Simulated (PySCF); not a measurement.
# Run report: AlH2SF, excited-state calculation

- system: AlH2SF, SMILES [F][AlH][SH]
- method: TDDFT (CAM-B3LYP)/cc-pVDZ, RKS (PySCF 2.14.0)

The geometry comes from this level: PBE0-D4/def2-TZVP.

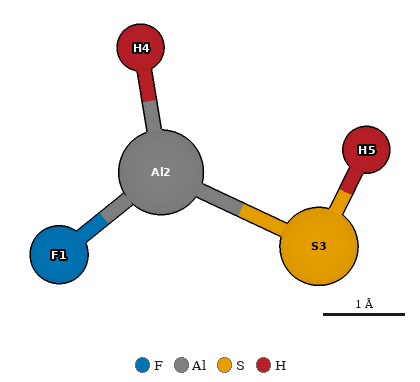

Figure 1. The structure (ball-and-stick view, seen on its broad side; atoms are numbered from 1 in the order of the input). Sticks mark near contacts.

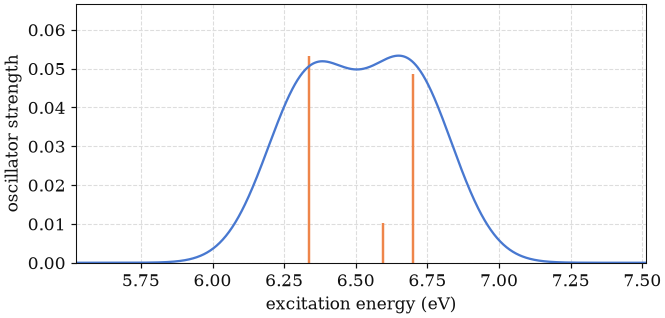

Figure 2. Computed excitations as sticks (degenerate states added up, dark ones marked on the axis), with a Gaussian envelope of 0.35 eV full width at half maximum, scaled to the tallest. Of the 3 states the lowest lies at 6.34 eV (f = 0.053); the strongest line is at 6.34 eV, or 196 nm (f = 0.053).

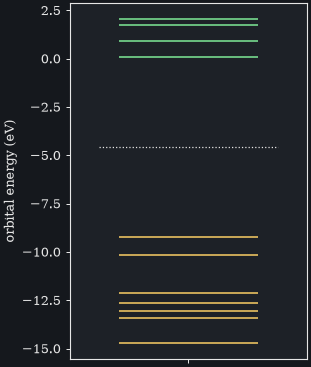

Figure 3. Orbital energies near the frontier; the dotted line parts filled from empty levels, and levels within 0.02 eV of each other stand side by side. Highest filled −9.26 eV, lowest empty 0.06 eV, 9.32 eV apart.

The input that produced these results follows, with the program's output.

### Input file (run.py)
```python
from pyscf import gto, dft, tdscf

mol = gto.Mole()
mol.atom = '''
F     -1.203500    -1.535800     0.877500
Al    -0.513900    -0.309100     0.024800
S      1.536100     0.182600     0.533500
H     -1.341100     0.430400    -1.085200
H      1.572300     1.158200    -0.392100
'''
mol.basis = 'cc-pvdz'
mol.charge = 0
mol.max_memory = 1860
mol.spin = 0
mol.verbose = 3
mol.build()

ks = dft.RKS(mol)
ks.xc = 'cam-b3lyp'
ks.grids.level = 6
ks.conv_tol = 1e-10
ks.kernel()
if not ks.converged:
    ks = ks.newton().run(ks.mo_coeff, ks.mo_occ)

etot = ks.e_tot
print(f'total energy: {etot:.8f} hartree')

td = tdscf.TDDFT(ks)
td.nstates = 3
td.kernel()
td.analyze()
roots = td.e * 27.211386
osc = td.oscillator_strength()
print('state   eV      nm      f')
for i, (w, f) in enumerate(zip(roots, osc), 1):
    print('%3d %9.4f %8.1f %9.5f' % (i, w, 1239.842 / w, f))
```

Launched with:
```bash
OMP_NUM_THREADS=1 python run.py
```

### Log
```
converged SCF energy = -741.762303480652
total energy: -741.76230348 hartree
Excitation energies (eV)
[6.33717169 6.59533416 6.70060588]

** Singlet excitation energies and oscillator strengths **
state   eV      nm      f
  1    6.3372    195.6   0.05334
  2    6.5953    188.0   0.01014
  3    6.7006    185.0   0.04856
```

### Summary

| quantity | value |
| --- | --- |
| outcome | converged |
| total energy | −741.762303 hartree |
| basis functions | 60 |
| HOMO | −9.26 eV |
| LUMO | 0.06 eV |
| dipole moment | 2.07 D |
| lowest excitation | 6.34 eV |
| hardware | 1 thread of Arm Neoverse V2, 24 GiB of memory available, shared host |
| wall time | 2.9 min |
| peak memory | 0.6 GiB |
